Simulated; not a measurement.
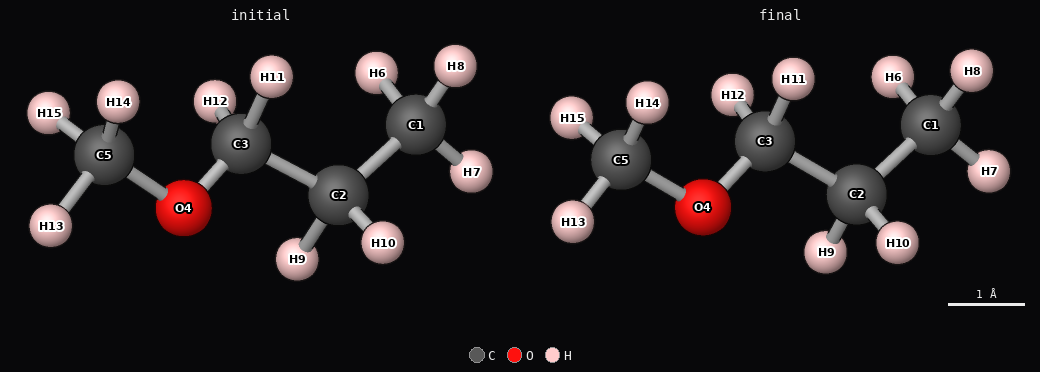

The structure of C4H10O before (left) and after (right) a relaxation, at one scale.

The picture is a ball-and-stick view, seen from a free direction.

All numbers below come from RKS SPW92/6-31G* in the program.

The input:
```yaml
crystal:
  periodic: [false, false, false]
  atoms:
    - {symbol: C, position_ang: [-2.287512, 0.126713, 0.256685]}
    - {symbol: C, position_ang: [-1.006520, -0.047645, -0.623233]}
    - {symbol: C, position_ang: [0.370909, -0.048723, 0.129761]}
    - {symbol: O, position_ang: [1.319149, -0.230972, -0.673234]}
    - {symbol: C, position_ang: [2.565338, 0.000924, 0.038410]}
    - {symbol: H, position_ang: [-2.341312, -0.691536, 1.186556]}
    - {symbol: H, position_ang: [-3.213037, -0.163277, -0.341543]}
    - {symbol: H, position_ang: [-2.492140, 1.004934, 0.819277]}
    - {symbol: H, position_ang: [-1.026085, -1.337715, -1.158631]}
    - {symbol: H, position_ang: [-1.113918, 0.658759, -1.468920]}
    - {symbol: H, position_ang: [0.480837, 1.134037, 0.739100]}
    - {symbol: H, position_ang: [0.182275, -0.797958, 0.910086]}
    - {symbol: H, position_ang: [3.551198, -0.053740, -0.886066]}
    - {symbol: H, position_ang: [2.875387, 1.036749, 0.504800]}
    - {symbol: H, position_ang: [2.785148, -0.827786, 0.846357]}
basis:
  gaussian: {orbitals: "6-31G*"}
hamiltonian: {xc: {name: SPW92}}
relax: {f_tol: 0.0001, max_steps: 2}
output: {forces: true}
```

Launched with:
```bash
dft run in.yaml --threads 4 --pin off --events-out ev --progress --plain --max-ram 10444MiB
```

> What changed between the two?

The relaxation stopped without meeting its thresholds, so the last structure isn't shown to be converged. The input was poor on purpose: steps. The largest move after the best rigid fit is that of H9, 0.19 Å. By element the largest moves are H 0.19 Å, C 0.09 Å, O 0.08 Å. Some distances before and after: C2–H9 1.397 → 1.175 Å, C5–H13 1.353 → 1.162 Å, C3–H11 1.335 → 1.198 Å, C1–H6 1.240 → 1.151 Å. Bond angles that change, for instance: H13–C5–H14 96.6° → 109.5°, O4–C5–H14 124.1° → 112.4°, C2–C1–H8 123.2° → 115.9°. The energy falls by 2.860 eV in 1 geometry step. Largest force component: 7.2 eV/Å at the start, 2.9 eV/Å at the end.

A run of the calculation behind this (15 atoms in its input) lasted 1.4 s of wall time on 4 threads of Arm Neoverse V1. The host was shared with other jobs. The program was a development build.
